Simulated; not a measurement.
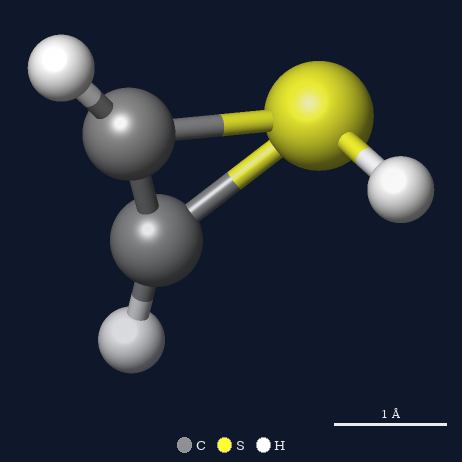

Source: calculation with the program.

Ball-and-stick drawing of a structure.

The species has charge +1 and is a spin singlet.

Q: What is the molecular formula?

A: C₂H₃S⁺, 6 atoms: 2 carbon, 3 hydrogen and 1 sulfur.

Q: How many atoms are distinct by symmetry?

A: 4: 2 C, 1 S, 2 H, 1 H.

Q: How many bonds of each kind are drawn?

A: 2 C–S, 2 C–H, 1 C–C, 1 S–H. Sticks follow a distance rule.

Q: What is the point group of this geometry?

A: Cs.

The run behind this (6 atoms in its input) took 7.5 s of wall time on 2 threads of Arm Neoverse V1. The host was shared, so the time is rough. The program was a development build.
